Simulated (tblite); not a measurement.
C₆H₉Cl₂OsP: nudged elastic band

The run: nudged elastic band of C₆H₉Cl₂OsP (Os(C6H6)Cl2(PH3)). Method and program: GFN2-xTB climbing-image nudged elastic band, gas phase (tblite 0.8.0).

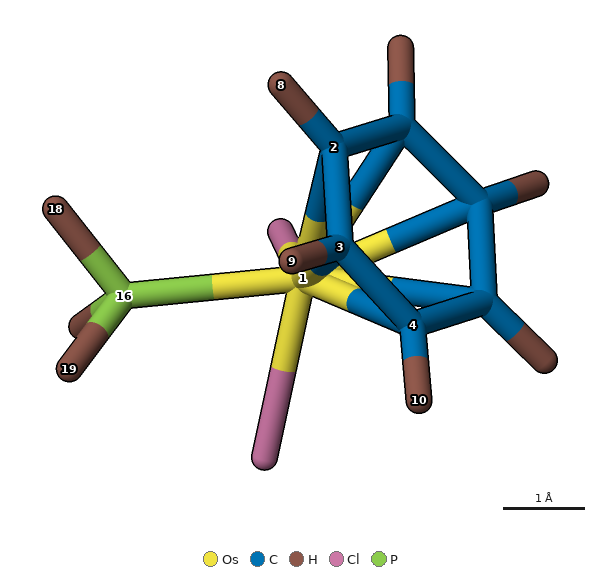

*The structure as given in the input (stick view, seen at a tilt; atoms are numbered from 1 in the order of the input). Sticks mark near contacts.*

Bond lengths as drawn: Cl–Os 2.34 to 2.36 Å, C–C 1.39 to 1.42 Å, C–H 1.08 Å, C–Os 2.31 to 2.40 Å, H–P 1.38 to 1.40 Å and Os–P 2.24 Å.

The input
```
{"job": {"xc": "GFN2-xTB", "basis": "xTB", "kind": "neb"}, "charge": 0, "multiplicity": 1}
Os    -0.028733     0.207641    -0.628564
C     -0.755152    -0.610233     1.407301
C      0.611802    -0.967790     1.287662
C      1.570904     0.027475     1.068937
C      1.194063     1.396597     1.064335
C     -0.143804     1.747256     1.205432
C     -1.133132     0.739132     1.342368
H     -1.495245    -1.371855     1.618493
H      0.913419    -2.000863     1.402704
H      2.618595    -0.235773     0.999175
H      1.956058     2.159808     0.980095
H     -0.437317     2.788583     1.234228
H     -2.168051     1.021768     1.485995
Cl     1.557799     0.321007    -2.369917
Cl    -1.461250     1.491100    -1.953263
P     -0.571443    -1.330673    -2.169439
H     -0.852769    -0.892415    -3.451328
H     -1.700088    -2.140436    -2.022070
H      0.314552    -2.341090    -2.509607
```

The first line tells a small driver script what to run in tblite; the rest is the geometry in Å.

Launched with:
```bash
OMP_NUM_THREADS=1 python <driver script> task.json out
```

Log
```
image   E - E0 / eV
  0       0.0000
  1       0.0093
  2       0.0111
  3       0.0109
  4      -0.0012
  5      -0.0395
  6      -0.0531
```

Results in brief

| quantity | value |
| --- | --- |
| outcome | converged |
| forward barrier | 0.011 eV |
| hardware | 1 CPU thread, shared host |
| wall time | 4.7 s |
| peak memory | 0.18 GiB |

Hardware used: one thread of Arm Neoverse N1. The machine was shared with other jobs.
